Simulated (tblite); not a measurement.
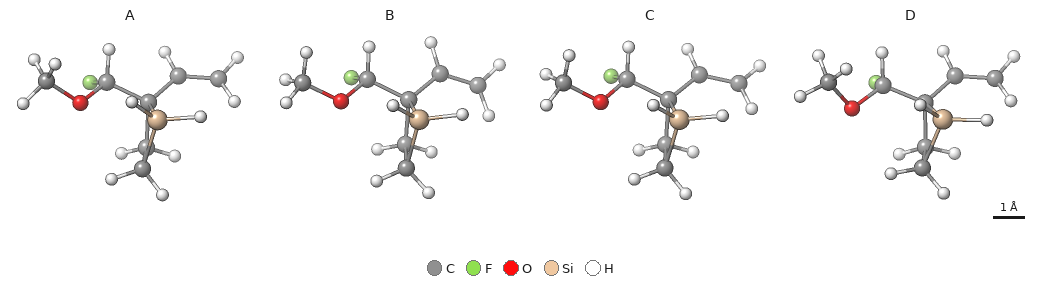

4 geometries from one relaxation of C$_{7}$H$_{13}$FOSi, in shuffled order. The picture is a ball-and-stick view, seen at a tilt.

Theory: GFN2-xTB geometry optimisation, gas phase (tblite 0.8.0). 

Q: Order the frames from highest to lowest energy.

A: D, A, C, B. They are steps 0, 23, 56, 130, at +22.6 kcal/mol, +2.37 kcal/mol, +0.67 kcal/mol relative to the last. The largest moves after the best rigid fit, 0.98 Å, are those of H atoms. Largest moves by element: H 0.98 Å, O 0.61 Å, C 0.41 Å, F 0.34 Å, Si 0.24 Å. Near-neighbour distances that change, for instance: C–Si 1.835 → 1.939 Å, C–C 1.499 → 1.542 Å, C–C 1.513 → 1.549 Å, C–H 1.125 → 1.094 Å. Among the angles between lasting bonds that change: C–C–Si 119.3° → 108.4°, C–O–C 107.0° → 115.1°, Si–C–H 110.3° → 117.6°. Groups turn about C–O by about 45°, C–C by about 25°. After 130 geometry steps the energy has fallen by 22.6 kcal/mol. Cost: 1.1 s on 1 thread of Arm Neoverse V2, on a shared host.
